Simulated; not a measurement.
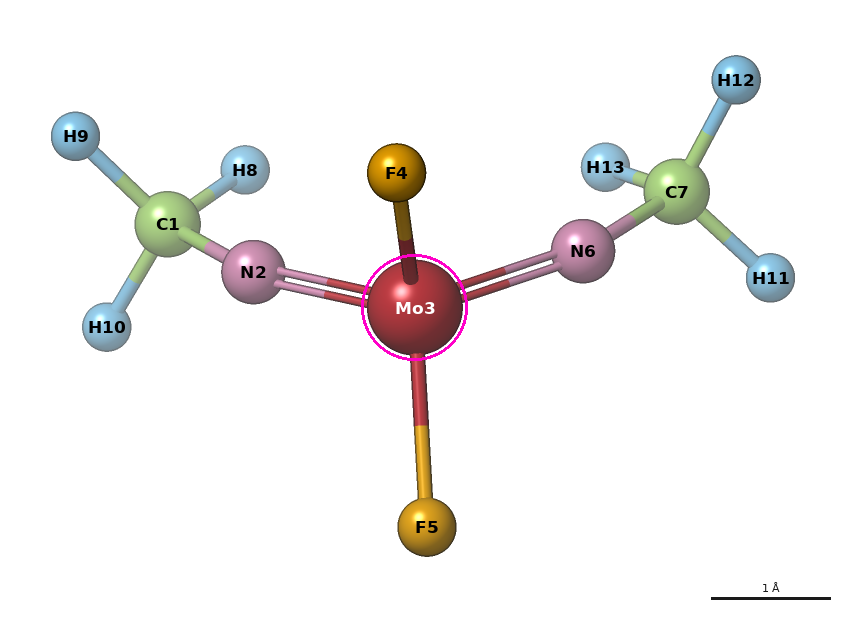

Orthographic view. Depth is shown by fading: the farther an atom, the more it takes the colour of the background. Charge 0, singlet. Computed geometry: PBE-D4/def2-SVP optimisation. No frequency run is at hand to confirm it as a minimum.

**Name the neighbours of the circled atom.**

The circled atom is Mo3; it is bonded to N2, F4, F5, N6.

**Which atom is nearest the viewer?**

F4, 2.9 Å in front of the mean position.

**Of C1 and N2, which is nearer the viewer?**

N2; the bond to C1 points away from the viewer, so it looks shorter than its 1.42 Å.

**What is the shortest path along bonds from the circled atom to H9?**

Mo3–N2–C1–H9, 3 bonds; through space the two are 3.75 Å apart.

Time and hardware: the calculation behind this (13 atoms in its input) took 73 s of wall time on 2 threads of AMD EPYC 7R13. The host was shared with other jobs. The program was a development build.
